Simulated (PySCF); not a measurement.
C5H7NSi

```xyz
14

Si    2.4728   -0.2253    0.0222
C     0.5853   -0.0906   -0.0026
C    -0.1231    1.0972    0.1551
C    -1.5072    1.0732    0.1221
C    -2.1466   -0.1409   -0.0706
C    -1.3591   -1.2735   -0.2202
N    -0.0408   -1.2511   -0.1869
H     2.9252   -0.7554   -1.2628
H     3.0188    1.1203    0.2325
H     2.8689   -1.1065    1.1192
H     0.4118    2.0241    0.3024
H    -2.0778    1.9836    0.2445
H    -3.2235   -0.2069   -0.1036
H    -1.8054   -2.2487   -0.3732
```

Geometry: GFN2-xTB.

Level of theory: PBE0/pcSseg-1, SCF density, gas phase, non-relativistic (PySCF 2.14.0).

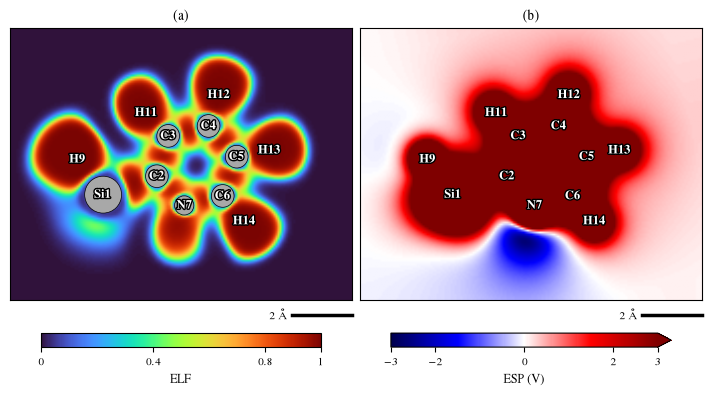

Figure 1. (a) ELF; (b) molecular electrostatic potential on the plane of atoms N7, C6 and H14. Grey discs cover the atomic cores in the ELF map.

### Read the bonding off the picture.

- Atoms in the plane: Si, C, N and H.
- C–N (1.32 Å): the ELF peaks at about 0.90 between the atoms: localised, covalent bonding.
- C–C (1.38 Å): the ELF peaks at about 0.95 between the atoms (a covalent bond).
- C–Si (1.89 Å): the ELF peaks at about 1 between the atoms, as expected for localised, covalent bonding.
- C–H (1.08 Å): the ELF climbs to about 1 towards the hydrogen, as it does in any bond to H; an ordinary covalent bond to hydrogen.
- Si–H (1.47 Å): the ELF climbs to about 1 towards the hydrogen.
- The ELF also peaks beside N7, away from the bonds: lone-pair regions.
- In this plane, outside the dense part of the molecule, the potential is most negative (−2.6 V) near N7.

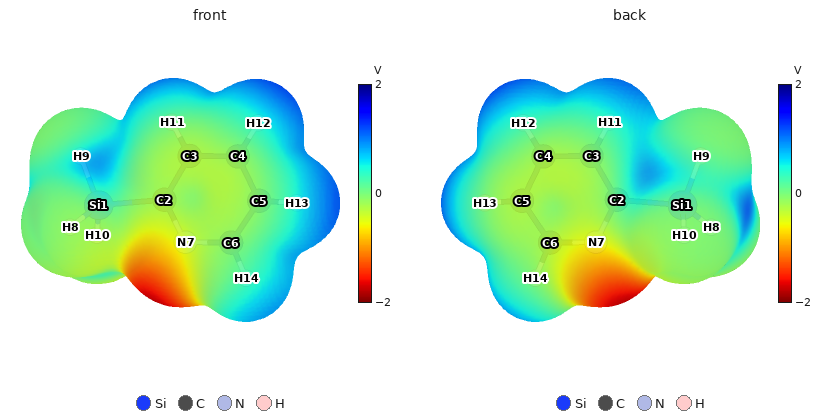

Figure 2. The molecular electrostatic potential painted on the density surface at 0.002 e/bohr³, seen from the front and from behind; red is negative and blue positive.

### Describe the electrostatic potential map.

The most negative region (about −1.7 V) lies over N7, the most positive (about +1.2 V) over Si1, H12 and H13. N7 is a likely acceptor of a hydrogen bond.

### What dipole moment does the calculation give?

Its dipole moment is 2.28 D.

The PBE0/pcSseg-1 NMR shielding run behind this (14 atoms in its input) needed 19 s on one thread of Arm Neoverse V2, with a peak memory of 0.73 GiB. The host was shared, so the time is rough.
